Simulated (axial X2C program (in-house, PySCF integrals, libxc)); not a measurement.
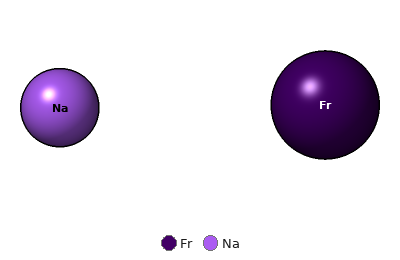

Fig. 1: The molecule at the reference distance of 4.365 Å.

**Relativistic diatomic calculation, with input and output: FrNa⁻**

System: FrNa⁻, single determinant with Ω = 1/2.
Method: PBE0, two-component X2C with atomic mean-field Coulomb and Gaunt terms, Fr dyall-acv3z, Na dyall-av3z (cores contracted) (axial X2C program (in-house, PySCF integrals, libxc)).

**The input**
```
{"zs": [87, 11], "q": -1, "bas": ["dyall-acv3z", "dyall-av3z"], "levels": ["PBE0", "HF", "PBE50"], "cc": true, "r0": 3.78, "thr": -1.0, "nmax": 90, "npts": 10, "nst": 2, "ntry": 6}
```

The line is the task of a batch: nuclear charges, charge, bases, the levels to run, a first guess of the distance and further settings. This report covers PBE0 with spin-orbit coupling. The log is that of the reference distance 4.365 Å, started from orbitals converged before.

Hardware: 1 thread of Arm Neoverse V1, 24 GiB of memory available, shared host.

The run was one of a batch that the task file lists, launched with:
```bash
python <driver script> task.json out
```

**Output**
```
two-component X2C + atomic mean field  PBE0
basis functions 266  fitting functions 1341  grid points 5090
iter        total energy     max residual
   1     -24443.026636038     8.25e-05
   2     -24443.026636042     5.35e-06
converged
one-electron -33515.01271732  Coulomb 9434.29051539  exact exchange -111.58569134  xc functional -341.74952388  nuclear repulsion 116.01892116  atomic mean-field constant -24.98814006
```

**The points of the curve**

| R (Å) | E (hartree) | dipole (D; origin at the first atom, positive when the second is positive) | highest filled (eV) | lowest empty (eV) |
| --- | --- | --- | --- | --- |
| 4.103 | −24443.026257 | −6.73 | 0.26 | 0.92 |
| 4.234 | −24443.026547 | −7.34 | 0.24 | 0.93 |
| 4.365 | −24443.026636 | −7.93 | 0.21 | 0.94 |
| 4.518 | −24443.026511 | −8.60 | 0.18 | 0.95 |
| 4.671 | −24443.026200 | −9.24 | 0.15 | 0.96 |

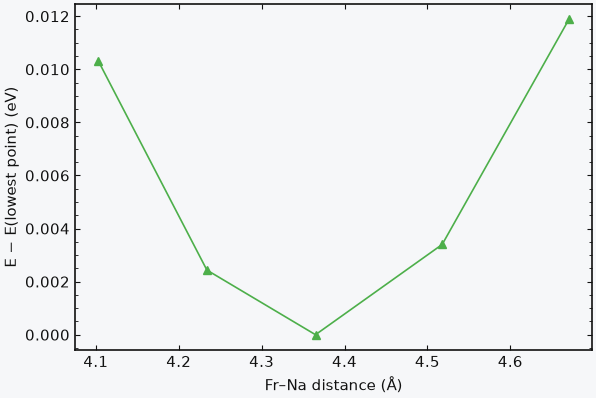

Fig. 2: Energy at 5 bond lengths, for one set of occupations held fixed; the line joins the points. A polynomial of degree 3 through 5 points gives rₑ = 4.359 Å, ωₑ = 60.25 cm⁻¹ and Bₑ = 0.04257 cm⁻¹. The minimum lies 0.56 eV below Fr + Na⁻, each computed as one determinant at the same level.

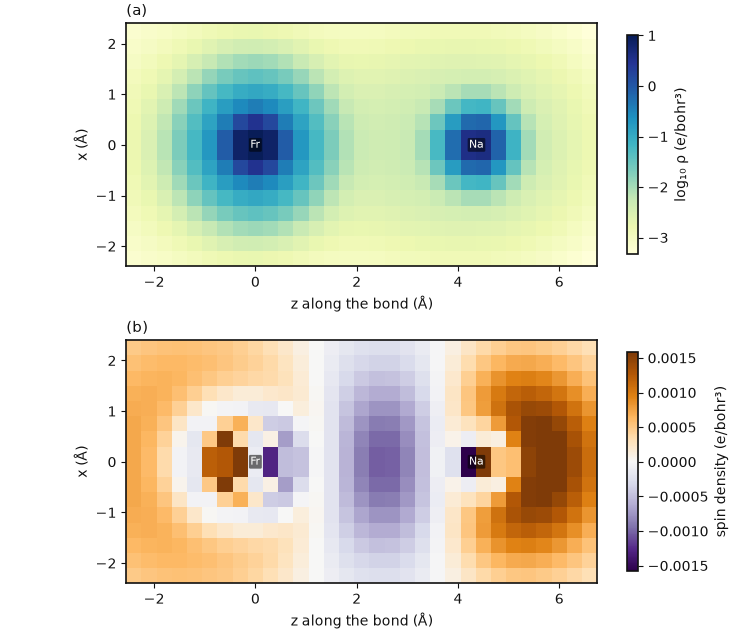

Fig. 3: (a) electron density on a logarithmic scale; (b) spin density, in a plane that holds the axis, at 4.37 Å, on points 0.3 Å apart (one half computed, the other mirrored); the structure near the nuclei is finer than these points.

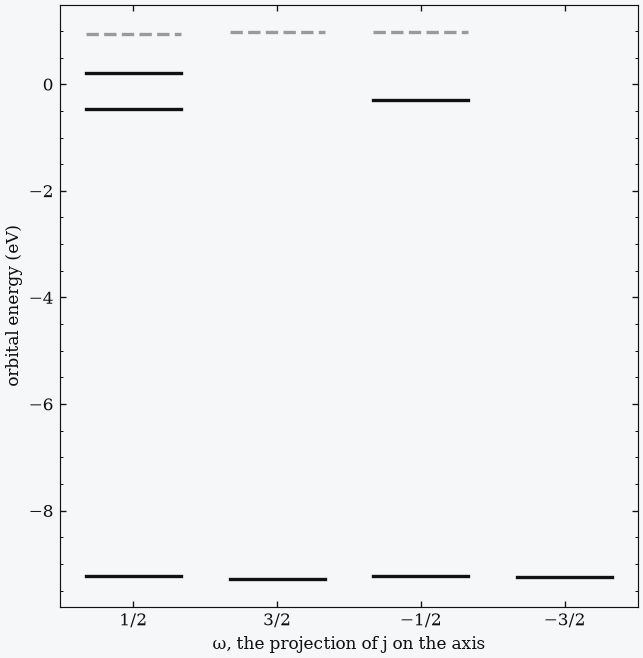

Fig. 4: Orbital energies near the frontier at 4.37 Å, filled (solid) and empty (dashed). The highest filled spinor (1/2; 34 % Fr p, 30 % Fr s) lies at 0.21 eV, the lowest empty one (1/2; 88 % Fr p, 9 % Fr s) at 0.94 eV. A filled level above zero is held only by the finite basis .

**Key numbers**

| quantity | value |
| --- | --- |
| outcome | converged; a filled level lies above zero |
| bond length rₑ | 4.359 Å |
| ωₑ | 60.25 cm⁻¹ |
| energy at the minimum | −24443.02663 hartree |
| depth below the fragments | 0.56 eV |
| wall time | 16 s |
| peak memory | 0.87 GiB |

**Remarks**

The highest filled level (PBE0, up to 0.26 eV) lies above zero. That is common for anions, where the functional's self-interaction leaves the outer electrons unbound; only the finite basis holds them, so such levels depend on it. Limits: 5 of the 10 points asked for were kept.
